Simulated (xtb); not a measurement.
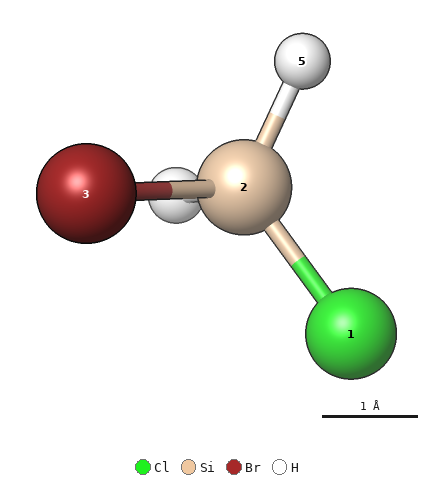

Figure 1. The structure as given in the input (ball-and-stick view, seen at a tilt; atoms are numbered from 1 in the order of the input).

## SiH$_{2}$BrCl: geometry relaxation (part 1 of 2)

- system: SiH$_{2}$BrCl
- method: GFN-FF (xtb 6.7.1)

Input file (geom.xyz)
```
5

Cl    -0.908640    -0.500760     1.612950
Si     0.141370    -0.075000     0.060500
Br    -1.035200     1.286470    -1.289220
H      0.331750    -1.292200    -0.761720
H      1.463020     0.523800     0.256890
```

Hardware: 1 thread of Intel Xeon @ 2.70GHz, 189 GiB of memory available, shared host.

Run as:
```bash
xtb geom.xyz -o vtight --gfnff --parallel 1 | tee xtb.out
```

What the program printed
```
* xtb version 6.7.1
   ID    Z sym.   atoms
    1   17 Cl     1
    2   14 Si     2
    3   35 Br     3
    4    1 H      4, 5

           -------------------------------------------------
          |                Calculation Setup                |
           -------------------------------------------------

          program call               : xtb geom.xyz -o vtight --gfnff --parallel 1
          coordinate file            : geom.xyz
          omp threads                :                     1

          ==================== Thresholds ====================
          CN  :   150.00000
          rep :   500.00000
          disp:  2500.00000
          HB1 :   250.00000
          HB2 :   450.00000

          Pauling EN used:
          Z : 1  EN :  2.20
          Z :14  EN :  1.90
          Z :17  EN :  3.16
          Z :35  EN :  2.96
          electric field strengths (au): 0.000

           -------------------------------------------------
          |           Force Field Initialization            |
           -------------------------------------------------

          distances ...
          ----------------------------------------
          generating topology and atomic info file ...
          pair mat ...
          computing topology distances matrix with Floyd-Warshall algo ...
          making topology EEQ charges ...
          #fragments for EEQ constrain: 1
          ----------------------------------------
          generating topology and atomic info file ...
          pair mat ...
          computing topology distances matrix with Floyd-Warshall algo ...
          making topology EEQ charges ...
          #fragments for EEQ constrain: 1
          rings ...
          # BATM   0
          # H in HB   2

  atom   neighbors  erfCN metchar sp-hybrid imet pi  qest     coordinates
    1  Cl      1    0.99   0.00         0    0    0  -0.142   -1.717081   -0.946299    3.048034
    2  Si      4    3.47   0.03         3    0    0   0.164    0.267151   -0.141729    0.114328
    3  Br      1    0.99   0.00         0    0    0  -0.074   -1.956244    2.431076   -2.436273
    4  H       1    0.95   0.01         0    0    0   0.026    0.626917   -2.441904   -1.439442
    5  H       1    0.96   0.01         0    0    0   0.026    2.764707    0.989839    0.485452

          #atoms :   5
          #bonds :   4
          #angl  :   6
          #tors  :   0
          #nmol  :   1
          #optfrag :   1
           -------------------------------------------------
          |                   G F N - F F                   |
          |          A general generic force-field          |
          |                  Version 1.0.3                  |
           -------------------------------------------------
          Number of HB bonds (bound hydrogen)     36
          Number of HB bonds (unbound hydrogen)   0
          Number of XB bonds                      0

 E+G (total)                   0 d,  0 h,  0 min,  0.000 sec
 distance/D3 list               ...        0 min,  0.000 sec (  1.374%)
 non bonded repulsion           ...        0 min,  0.000 sec ( 17.637%)
 dCN                            ...        0 min,  0.000 sec (  3.250%)
 EEQ energy and q               ...        0 min,  0.000 sec ( 13.406%)
 D3                             ...        0 min,  0.000 sec ( 12.785%)
 EEQ gradient                   ...        0 min,  0.000 sec (  6.887%)
 bonds                          ...        0 min,  0.000 sec (  7.627%)
 bend and torsion               ...        0 min,  0.000 sec (  9.899%)
 bonded ATM                     ...        0 min,  0.000 sec (  0.437%)
 HB/XB (incl list setup)        ...        0 min,  0.000 sec ( 20.204%)

         :::::::::::::::::::::::::::::::::::::::::::::::::::::
         ::                     SUMMARY                     ::
         :::::::::::::::::::::::::::::::::::::::::::::::::::::
         :: total energy              -0.309861506211 Eh    ::
         :: gradient norm              0.093623568224 Eh/a0 ::
         ::.................................................::
         :: bond energy               -0.344770755740 Eh    ::
         :: angle energy               0.018578525006 Eh    ::
         :: torsion energy             0.000000000000 Eh    ::
         :: repulsion energy           0.028390806049 Eh    ::
         :: electrostat energy        -0.009510470073 Eh    ::
         :: dispersion energy         -0.002549611453 Eh    ::
         :: HB energy                  0.000000000000 Eh    ::
         :: XB energy                  0.000000000000 Eh    ::
         :: bonded atm energy          0.000000000000 Eh    ::
         :: external energy            0.000000000000 Eh    ::
         :: add. restraining           0.000000000000 Eh    ::
         :: total charge               0.000000000000 e     ::
         :::::::::::::::::::::::::::::::::::::::::::::::::::::

      -----------------------------------------------------------
     |                   =====================                   |
     |                        A N C O P T                        |
     |                   =====================                   |
     |               Approximate Normal Coordinate               |
     |                Rational Function Optimizer                |
      -----------------------------------------------------------
      -----------------------------------------------------------
     |                   =====================                   |
     |                        A N C O P T                        |
     |                   =====================                   |
     |               Approximate Normal Coordinate               |
     |                Rational Function Optimizer                |
      -----------------------------------------------------------

          ...................................................
          :                      SETUP                      :
          :.................................................:
          :   optimization level         verytight          :
          :   max. optcycles                   200          :
          :   ANC micro-cycles                  20          :
          :   degrees of freedom                 9          :
          :.................................................:
          :   RF solver                   davidson          :
          :   write xtbopt.log                true          :
          :   linear?                        false          :
          :   energy convergence         0.1000000E-06 Eh   :
          :   grad. convergence          0.2000000E-03 Eh/α :
          :   maxmium RF displ.          1.0000000          :
          :   Hlow (freq-cutoff)         0.1000000E-01      :
          :   Hmax (freq-cutoff)         5.0000000          :
          :   S6 in model hess.         20.0000000          :
          ...................................................

generating ANC from exact Hessian ...
Using GFN-FF Lindh-Hessian
 Shifting diagonal of input Hessian by    3.0858915059066190E-003
 Lowest  eigenvalues of input Hessian
    0.000000    0.000000    0.000000    0.000000    0.000000    0.000000
    0.010000    0.011008    0.028844    0.042910    0.053370    0.136633
    0.380130    0.619194    0.724959
 Highest eigenvalues
    0.042910    0.053370    0.136633    0.380130    0.619194    0.724959

........................................................................
.............................. CYCLE    1 ..............................
........................................................................
     iter. time                 ...        0 min,  0.000 sec
 * total energy  :    -0.3098615 Eh     change        0.0000000E+00 Eh
   gradient norm :     0.0936236 Eh/α   predicted     0.0000000E+00 (   0.00%)
   displ. norm   :     0.3251976 α      lambda       -0.1882761E-01
   maximum displ.:     0.2402188 α      in ANC's #3, #7, #5, ...

........................................................................
.............................. CYCLE    2 ..............................
........................................................................
     iter. time                 ...        0 min,  0.000 sec
 * total energy  :    -0.3218348 Eh     change       -0.1197325E-01 Eh
   gradient norm :     0.0319509 Eh/α   predicted    -0.1040935E-01 ( -13.06%)
   displ. norm   :     0.3107954 α      lambda       -0.4973229E-02
   maximum displ.:     0.2637977 α      in ANC's #3, #4, #6, ...

........................................................................
.............................. CYCLE    3 ..............................
........................................................................
     iter. time                 ...        0 min,  0.000 sec
 * total energy  :    -0.3238253 Eh     change       -0.1990532E-02 Eh
   gradient norm :     0.0143358 Eh/α   predicted    -0.2726803E-02 (  36.99%)
   displ. norm   :     0.0718103 α      lambda       -0.8046688E-03
   maximum displ.:     0.0460264 α      in ANC's #6, #3, #5, ...

........................................................................
.............................. CYCLE    4 ..............................
........................................................................
     iter. time                 ...        0 min,  0.000 sec
 * total energy  :    -0.3243217 Eh     change       -0.4964103E-03 Eh
   gradient norm :     0.0051135 Eh/α   predicted    -0.4044106E-03 ( -18.53%)
   displ. norm   :     0.0870874 α      lambda       -0.1673837E-03
   maximum displ.:     0.0807303 α      in ANC's #1, #6, #7, ...

........................................................................
.............................. CYCLE    5 ..............................
........................................................................
     iter. time                 ...        0 min,  0.000 sec
 * total energy  :    -0.3244176 Eh     change       -0.9586374E-04 Eh
   gradient norm :     0.0017877 Eh/α   predicted    -0.8432612E-04 ( -12.04%)
   displ. norm   :     0.0381627 α      lambda       -0.2692066E-04
   maximum displ.:     0.0270886 α      in ANC's #3, #4, #6, ...
```

Cost: the xtb run behind this (5 atoms in its input) needed 0.03 s of wall time on one thread of Intel Xeon at 2.7 GHz. The machine was shared, so the time is rough.
